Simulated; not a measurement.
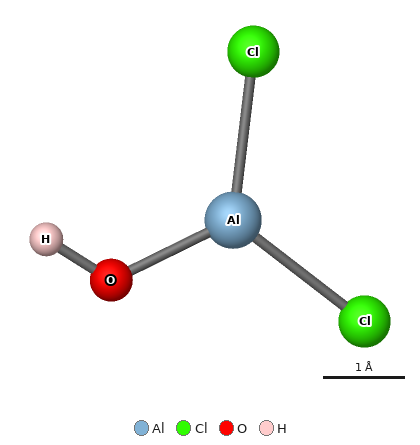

**Figure 1.** The input geometry (ball-and-stick view, seen at a tilt). Sticks mark near contacts. Bond lengths as drawn: Al–Cl 2.09 to 2.10 Å, Al–O 1.70 Å and H–O 0.97 Å.

**AlHCl2O: molecular dynamics (part 1 of 2)**

AlHCl2O, computed with RKS PBE-D4/def2-SVP.

It belongs to a series of runs on one base structure; here: dynamics from the start.

What the program printed
```
Engine: dft, aarch64-unknown-linux-gnu
Functional definition: PBE
  parameter kappa = 0.804
  parameter beta = 0.06672455060314922
  exchange = pbe_x(kappa = kappa, mu = beta*pi^2/3)
  correlation = pbe_c(beta = beta)
784 factors; their error is unknown
mean field evaluation 1: about -33676.5084 eV, gradient 6.0e1 eV
mean field evaluation 2: about -33606.1346 eV, gradient 1.7e2 eV
mean field evaluation 4: about -33682.7165 eV, gradient 1.2e1 eV
mean field evaluation 8: about -33683.0921 eV, gradient 1.1e-1 eV
mean field evaluation 16: about -33683.0467 eV, gradient 3.4e-5 eV
mean field -33683.04669426 eV, -1237.8291348249 hartree, gradient 3.4e-5 eV, S^2 0.000000; 0 other end points of the search recorded, 0 dependent functions left out
the calculation of the forces begins
reference -33683.04672762 eV, -1237.8291360511 hartree; 28, 28 occupied and 45, 45 virtual orbitals, 784 factors
md step     0: t =     0.00 fs  T =   240.0 K  F+E_penalty+E_count = -33683.17095288 eV  E_kin = 0.155112 eV  (25 SCF iters)
these checks for a lower state are left out or cut short: starts, cluster_reference, orbital_swaps, neighbouring_geometries, increment
784 factors; their error is unknown
mean field -33683.04435291 eV, -1237.8290487821 hartree, gradient 8.8e-5 eV, S^2 0.000000; 0 other end points of the search recorded, 0 dependent functions left out
the calculation of the forces begins
reference -33683.04438628 eV, -1237.8290500081 hartree; 28, 28 occupied and 45, 45 virtual orbitals, 784 factors
md step     1: t =     1.00 fs  T =   210.4 K  F+E_penalty+E_count = -33683.16871030 eV  E_kin = 0.135969 eV  (24 SCF iters, 3 dispersion substeps)
[... from here on the SCF iterations and repeated set-up lines of each step are left out, up to the last step ...]
md step     2: t =     2.00 fs  T =   188.3 K  F+E_penalty+E_count = -33683.16564593 eV  E_kin = 0.121722 eV  (24 SCF iters, 3 dispersion substeps)
md step     3: t =     3.00 fs  T =   206.4 K  F+E_penalty+E_count = -33683.16437579 eV  E_kin = 0.133365 eV  (24 SCF iters, 3 dispersion substeps)
md step     4: t =     4.00 fs  T =   150.0 K  F+E_penalty+E_count = -33683.16031452 eV  E_kin = 0.096924 eV  (25 SCF iters, 3 dispersion substeps)
md step     5: t =     5.00 fs  T =   124.3 K  F+E_penalty+E_count = -33683.15350325 eV  E_kin = 0.080350 eV  (25 SCF iters, 3 dispersion substeps)
md step     6: t =     6.00 fs  T =   108.6 K  F+E_penalty+E_count = -33683.15123175 eV  E_kin = 0.070206 eV  (24 SCF iters, 3 dispersion substeps)
md step     7: t =     7.00 fs  T =   125.2 K  F+E_penalty+E_count = -33683.15146805 eV  E_kin = 0.080917 eV  (24 SCF iters, 3 dispersion substeps)
md step     8: t =     8.00 fs  T =    95.3 K  F+E_penalty+E_count = -33683.14591414 eV  E_kin = 0.061620 eV  (24 SCF iters, 3 dispersion substeps)
md step     9: t =     9.00 fs  T =    87.4 K  F+E_penalty+E_count = -33683.13565253 eV  E_kin = 0.056518 eV  (25 SCF iters, 3 dispersion substeps)
md step    10: t =    10.00 fs  T =   100.8 K  F+E_penalty+E_count = -33683.13548169 eV  E_kin = 0.065133 eV  (25 SCF iters, 3 dispersion substeps)
md step    11: t =    11.00 fs  T =   101.4 K  F+E_penalty+E_count = -33683.14162985 eV  E_kin = 0.065515 eV  (25 SCF iters, 3 dispersion substeps)
md step    12: t =    12.00 fs  T =   112.0 K  F+E_penalty+E_count = -33683.13766162 eV  E_kin = 0.072370 eV  (25 SCF iters, 3 dispersion substeps)
md step    13: t =    13.00 fs  T =   157.2 K  F+E_penalty+E_count = -33683.12201956 eV  E_kin = 0.101622 eV  (25 SCF iters, 3 dispersion substeps)
md step    14: t =    14.00 fs  T =   118.9 K  F+E_penalty+E_count = -33683.11532321 eV  E_kin = 0.076871 eV  (25 SCF iters, 3 dispersion substeps)
md step    15: t =    15.00 fs  T =   105.6 K  F+E_penalty+E_count = -33683.12559741 eV  E_kin = 0.068241 eV  (25 SCF iters, 3 dispersion substeps)
md step    16: t =    16.00 fs  T =   117.5 K  F+E_penalty+E_count = -33683.14038933 eV  E_kin = 0.075922 eV  (25 SCF iters, 3 dispersion substeps)
md step    17: t =    17.00 fs  T =   143.1 K  F+E_penalty+E_count = -33683.14220870 eV  E_kin = 0.092512 eV  (24 SCF iters, 3 dispersion substeps)
md step    18: t =    18.00 fs  T =   122.9 K  F+E_penalty+E_count = -33683.12459842 eV  E_kin = 0.079437 eV  (24 SCF iters, 3 dispersion substeps)
md step    19: t =    19.00 fs  T =   102.8 K  F+E_penalty+E_count = -33683.12243988 eV  E_kin = 0.066469 eV  (25 SCF iters, 3 dispersion substeps)
md step    20: t =    20.00 fs  T =   105.0 K  F+E_penalty+E_count = -33683.14141859 eV  E_kin = 0.067846 eV  (26 SCF iters, 3 dispersion substeps)
md step    21: t =    21.00 fs  T =   105.1 K  F+E_penalty+E_count = -33683.14952174 eV  E_kin = 0.067919 eV  (24 SCF iters, 3 dispersion substeps)
md step    22: t =    22.00 fs  T =   123.7 K  F+E_penalty+E_count = -33683.14256193 eV  E_kin = 0.079948 eV  (24 SCF iters, 3 dispersion substeps)
md step    23: t =    23.00 fs  T =   136.3 K  F+E_penalty+E_count = -33683.13642647 eV  E_kin = 0.088073 eV  (25 SCF iters, 3 dispersion substeps)
md step    24: t =    24.00 fs  T =   171.1 K  F+E_penalty+E_count = -33683.14084377 eV  E_kin = 0.110593 eV  (25 SCF iters, 3 dispersion substeps)
md step    25: t =    25.00 fs  T =   220.4 K  F+E_penalty+E_count = -33683.14899894 eV  E_kin = 0.142439 eV  (25 SCF iters, 3 dispersion substeps)
md step    26: t =    26.00 fs  T =   166.2 K  F+E_penalty+E_count = -33683.14881732 eV  E_kin = 0.107411 eV  (25 SCF iters, 3 dispersion substeps)
md step    27: t =    27.00 fs  T =   168.1 K  F+E_penalty+E_count = -33683.14494393 eV  E_kin = 0.108613 eV  (25 SCF iters, 3 dispersion substeps)
md step    28: t =    28.00 fs  T =   147.5 K  F+E_penalty+E_count = -33683.14698352 eV  E_kin = 0.095309 eV  (25 SCF iters, 3 dispersion substeps)
md step    29: t =    29.00 fs  T =   162.9 K  F+E_penalty+E_count = -33683.14938069 eV  E_kin = 0.105286 eV  (25 SCF iters, 3 dispersion substeps)
md step    30: t =    30.00 fs  T =   160.6 K  F+E_penalty+E_count = -33683.14571305 eV  E_kin = 0.103814 eV  (25 SCF iters, 3 dispersion substeps)
md step    31: t =    31.00 fs  T =   177.5 K  F+E_penalty+E_count = -33683.14199193 eV  E_kin = 0.114715 eV  (25 SCF iters, 3 dispersion substeps)
md step    32: t =    32.00 fs  T =   171.0 K  F+E_penalty+E_count = -33683.14600981 eV  E_kin = 0.110486 eV  (25 SCF iters, 3 dispersion substeps)
md step    33: t =    33.00 fs  T =   181.5 K  F+E_penalty+E_count = -33683.14872338 eV  E_kin = 0.117315 eV  (25 SCF iters, 3 dispersion substeps)
md step    34: t =    34.00 fs  T =   217.0 K  F+E_penalty+E_count = -33683.14522796 eV  E_kin = 0.140240 eV  (25 SCF iters, 3 dispersion substeps)
md step    35: t =    35.00 fs  T =   210.2 K  F+E_penalty+E_count = -33683.14162636 eV  E_kin = 0.135829 eV  (24 SCF iters, 3 dispersion substeps)
md step    36: t =    36.00 fs  T =   199.7 K  F+E_penalty+E_count = -33683.14588475 eV  E_kin = 0.129049 eV  (24 SCF iters, 3 dispersion substeps)
md step    37: t =    37.00 fs  T =   148.2 K  F+E_penalty+E_count = -33683.15000072 eV  E_kin = 0.095774 eV  (24 SCF iters, 3 dispersion substeps)
md step    38: t =    38.00 fs  T =   131.6 K  F+E_penalty+E_count = -33683.14788115 eV  E_kin = 0.085082 eV  (24 SCF iters, 3 dispersion substeps)
md step    39: t =    39.00 fs  T =   137.8 K  F+E_penalty+E_count = -33683.14776677 eV  E_kin = 0.089044 eV  (24 SCF iters, 3 dispersion substeps)
md step    40: t =    40.00 fs  T =   149.2 K  F+E_penalty+E_count = -33683.14867493 eV  E_kin = 0.096409 eV  (24 SCF iters, 3 dispersion substeps)
md step    41: t =    41.00 fs  T =   135.5 K  F+E_penalty+E_count = -33683.14873431 eV  E_kin = 0.087559 eV  (25 SCF iters, 3 dispersion substeps)
md step    42: t =    42.00 fs  T =    91.6 K  F+E_penalty+E_count = -33683.14847793 eV  E_kin = 0.059202 eV  (26 SCF iters, 3 dispersion substeps)
md step    43: t =    43.00 fs  T =    96.0 K  F+E_penalty+E_count = -33683.14762488 eV  E_kin = 0.062053 eV  (25 SCF iters, 3 dispersion substeps)
md step    44: t =    44.00 fs  T =   132.3 K  F+E_penalty+E_count = -33683.14591724 eV  E_kin = 0.085511 eV  (25 SCF iters, 3 dispersion substeps)
md step    45: t =    45.00 fs  T =   114.6 K  F+E_penalty+E_count = -33683.14285711 eV  E_kin = 0.074088 eV  (25 SCF iters, 3 dispersion substeps)
md step    46: t =    46.00 fs  T =   120.7 K  F+E_penalty+E_count = -33683.14017723 eV  E_kin = 0.077990 eV  (25 SCF iters, 3 dispersion substeps)
md step    47: t =    47.00 fs  T =   103.7 K  F+E_penalty+E_count = -33683.13809451 eV  E_kin = 0.067053 eV  (25 SCF iters, 3 dispersion substeps)
md step    48: t =    48.00 fs  T =   126.5 K  F+E_penalty+E_count = -33683.13581678 eV  E_kin = 0.081747 eV  (25 SCF iters, 3 dispersion substeps)
md step    49: t =    49.00 fs  T =   132.1 K  F+E_penalty+E_count = -33683.13367465 eV  E_kin = 0.085377 eV  (25 SCF iters, 3 dispersion substeps)
md step    50: t =    50.00 fs  T =   121.8 K  F+E_penalty+E_count = -33683.13047066 eV  E_kin = 0.078726 eV  (25 SCF iters, 3 dispersion substeps)
md step    51: t =    51.00 fs  T =   107.2 K  F+E_penalty+E_count = -33683.12644107 eV  E_kin = 0.069299 eV  (25 SCF iters, 3 dispersion substeps)
md step    52: t =    52.00 fs  T =    83.8 K  F+E_penalty+E_count = -33683.12261412 eV  E_kin = 0.054175 eV  (25 SCF iters, 3 dispersion substeps)
md step    53: t =    53.00 fs  T =    87.6 K  F+E_penalty+E_count = -33683.11961641 eV  E_kin = 0.056641 eV  (25 SCF iters, 3 dispersion substeps)
md step    54: t =    54.00 fs  T =    86.1 K  F+E_penalty+E_count = -33683.11706545 eV  E_kin = 0.055619 eV  (25 SCF iters, 3 dispersion substeps)
md step    55: t =    55.00 fs  T =    68.9 K  F+E_penalty+E_count = -33683.11477767 eV  E_kin = 0.044519 eV  (25 SCF iters, 3 dispersion substeps)
md step    56: t =    56.00 fs  T =    73.1 K  F+E_penalty+E_count = -33683.11350457 eV  E_kin = 0.047238 eV  (25 SCF iters, 3 dispersion substeps)
md step    57: t =    57.00 fs  T =    73.3 K  F+E_penalty+E_count = -33683.11474137 eV  E_kin = 0.047401 eV  (24 SCF iters, 3 dispersion substeps)
md step    58: t =    58.00 fs  T =    74.9 K  F+E_penalty+E_count = -33683.11771064 eV  E_kin = 0.048438 eV  (24 SCF iters, 3 dispersion substeps)
md step    59: t =    59.00 fs  T =   109.6 K  F+E_penalty+E_count = -33683.11934374 eV  E_kin = 0.070844 eV  (24 SCF iters, 3 dispersion substeps)
md step    60: t =    60.00 fs  T =   120.2 K  F+E_penalty+E_count = -33683.12091584 eV  E_kin = 0.077664 eV  (24 SCF iters, 3 dispersion substeps)
md step    61: t =    61.00 fs  T =   114.8 K  F+E_penalty+E_count = -33683.12317237 eV  E_kin = 0.074180 eV  (24 SCF iters, 3 dispersion substeps)
md step    62: t =    62.00 fs  T =    99.6 K  F+E_penalty+E_count = -33683.12476140 eV  E_kin = 0.064361 eV  (24 SCF iters, 3 dispersion substeps)
md step    63: t =    63.00 fs  T =   103.0 K  F+E_penalty+E_count = -33683.12660497 eV  E_kin = 0.066553 eV  (25 SCF iters, 3 dispersion substeps)
md step    64: t =    64.00 fs  T =   115.8 K  F+E_penalty+E_count = -33683.12796112 eV  E_kin = 0.074871 eV  (26 SCF iters, 3 dispersion substeps)
md step    65: t =    65.00 fs  T =   109.2 K  F+E_penalty+E_count = -33683.12816681 eV  E_kin = 0.070575 eV  (25 SCF iters, 3 dispersion substeps)
md step    66: t =    66.00 fs  T =   159.2 K  F+E_penalty+E_count = -33683.12834459 eV  E_kin = 0.102871 eV  (24 SCF iters, 3 dispersion substeps)
md step    67: t =    67.00 fs  T =   176.6 K  F+E_penalty+E_count = -33683.12630411 eV  E_kin = 0.114142 eV  (24 SCF iters, 3 dispersion substeps)
md step    68: t =    68.00 fs  T =   168.3 K  F+E_penalty+E_count = -33683.12357818 eV  E_kin = 0.108788 eV  (24 SCF iters, 3 dispersion substeps)
md step    69: t =    69.00 fs  T =   103.2 K  F+E_penalty+E_count = -33683.12230797 eV  E_kin = 0.066728 eV  (27 SCF iters, 3 dispersion substeps)
md step    70: t =    70.00 fs  T =   108.0 K  F+E_penalty+E_count = -33683.11964355 eV  E_kin = 0.069780 eV  (27 SCF iters, 3 dispersion substeps)
md step    71: t =    71.00 fs  T =    98.0 K  F+E_penalty+E_count = -33683.11274929 eV  E_kin = 0.063313 eV  (27 SCF iters, 3 dispersion substeps)
md step    72: t =    72.00 fs  T =    80.5 K  F+E_penalty+E_count = -33683.10540292 eV  E_kin = 0.051995 eV  (25 SCF iters, 3 dispersion substeps)
md step    73: t =    73.00 fs  T =    79.1 K  F+E_penalty+E_count = -33683.10323043 eV  E_kin = 0.051122 eV  (25 SCF iters, 3 dispersion substeps)
md step    74: t =    74.00 fs  T =    96.6 K  F+E_penalty+E_count = -33683.10548015 eV  E_kin = 0.062450 eV  (25 SCF iters, 3 dispersion substeps)
md step    75: t =    75.00 fs  T =   126.2 K  F+E_penalty+E_count = -33683.10392403 eV  E_kin = 0.081579 eV  (23 SCF iters, 3 dispersion substeps)
md step    76: t =    76.00 fs  T =   134.7 K  F+E_penalty+E_count = -33683.09310615 eV  E_kin = 0.087049 eV  (24 SCF iters, 3 dispersion substeps)
md step    77: t =    77.00 fs  T =   127.4 K  F+E_penalty+E_count = -33683.08908809 eV  E_kin = 0.082350 eV  (24 SCF iters, 3 dispersion substeps)
md step    78: t =    78.00 fs  T =   150.4 K  F+E_penalty+E_count = -33683.09744150 eV  E_kin = 0.097195 eV  (25 SCF iters, 3 dispersion substeps)
md step    79: t =    79.00 fs  T =   142.1 K  F+E_penalty+E_count = -33683.09692630 eV  E_kin = 0.091819 eV  (25 SCF iters, 3 dispersion substeps)
md step    80: t =    80.00 fs  T =   112.6 K  F+E_penalty+E_count = -33683.08782200 eV  E_kin = 0.072780 eV  (25 SCF iters, 3 dispersion substeps)
md step    81: t =    81.00 fs  T =   121.9 K  F+E_penalty+E_count = -33683.08369989 eV  E_kin = 0.078784 eV  (25 SCF iters, 3 dispersion substeps)
md step    82: t =    82.00 fs  T =   147.2 K  F+E_penalty+E_count = -33683.08695688 eV  E_kin = 0.095117 eV  (25 SCF iters, 3 dispersion substeps)
md step    83: t =    83.00 fs  T =   151.2 K  F+E_penalty+E_count = -33683.09048082 eV  E_kin = 0.097734 eV  (25 SCF iters, 3 dispersion substeps)
md step    84: t =    84.00 fs  T =   151.4 K  F+E_penalty+E_count = -33683.09010058 eV  E_kin = 0.097866 eV  (25 SCF iters, 3 dispersion substeps)
md step    85: t =    85.00 fs  T =   157.4 K  F+E_penalty+E_count = -33683.08436776 eV  E_kin = 0.101709 eV  (24 SCF iters, 3 dispersion substeps)
md step    86: t =    86.00 fs  T =   120.1 K  F+E_penalty+E_count = -33683.07492852 eV  E_kin = 0.077641 eV  (24 SCF iters, 3 dispersion substeps)
md step    87: t =    87.00 fs  T =   141.7 K  F+E_penalty+E_count = -33683.07788357 eV  E_kin = 0.091593 eV  (24 SCF iters, 3 dispersion substeps)
md step    88: t =    88.00 fs  T =   167.5 K  F+E_penalty+E_count = -33683.09102354 eV  E_kin = 0.108224 eV  (24 SCF iters, 3 dispersion substeps)
md step    89: t =    89.00 fs  T =   177.7 K  F+E_penalty+E_count = -33683.09089900 eV  E_kin = 0.114836 eV  (24 SCF iters, 3 dispersion substeps)
md step    90: t =    90.00 fs  T =   162.5 K  F+E_penalty+E_count = -33683.08838845 eV  E_kin = 0.104995 eV  (24 SCF iters, 3 dispersion substeps)
md step    91: t =    91.00 fs  T =   187.2 K  F+E_penalty+E_count = -33683.09885138 eV  E_kin = 0.120997 eV  (26 SCF iters, 3 dispersion substeps)
md step    92: t =    92.00 fs  T =   254.9 K  F+E_penalty+E_count = -33683.11278657 eV  E_kin = 0.164722 eV  (24 SCF iters, 3 dispersion substeps)
md step    93: t =    93.00 fs  T =   290.4 K  F+E_penalty+E_count = -33683.11972747 eV  E_kin = 0.187679 eV  (24 SCF iters, 3 dispersion substeps)
md step    94: t =    94.00 fs  T =   303.5 K  F+E_penalty+E_count = -33683.12218055 eV  E_kin = 0.196132 eV  (24 SCF iters, 3 dispersion substeps)
md step    95: t =    95.00 fs  T =   321.4 K  F+E_penalty+E_count = -33683.12583270 eV  E_kin = 0.207728 eV  (24 SCF iters, 3 dispersion substeps)
md step    96: t =    96.00 fs  T =   266.8 K  F+E_penalty+E_count = -33683.12801514 eV  E_kin = 0.172409 eV  (24 SCF iters, 3 dispersion substeps)
md step    97: t =    97.00 fs  T =   254.3 K  F+E_penalty+E_count = -33683.12694550 eV  E_kin = 0.164335 eV  (24 SCF iters, 3 dispersion substeps)
md step    98: t =    98.00 fs  T =   231.5 K  F+E_penalty+E_count = -33683.12249118 eV  E_kin = 0.149605 eV  (24 SCF iters, 3 dispersion substeps)
```

Cost: the PBE-D4/def2-SVP dynamics run behind this (5 atoms in its input) took 3.1 min on one thread of Arm Neoverse V1, with a peak memory of 0.12 GiB. Launch command: `dft run input.yaml --threads 1 --pin off --max-ram 2048MiB --backend cpu --events-out ev --progress --plain --runs-dir out`. The host was shared, so the time is rough. The program was a development build.
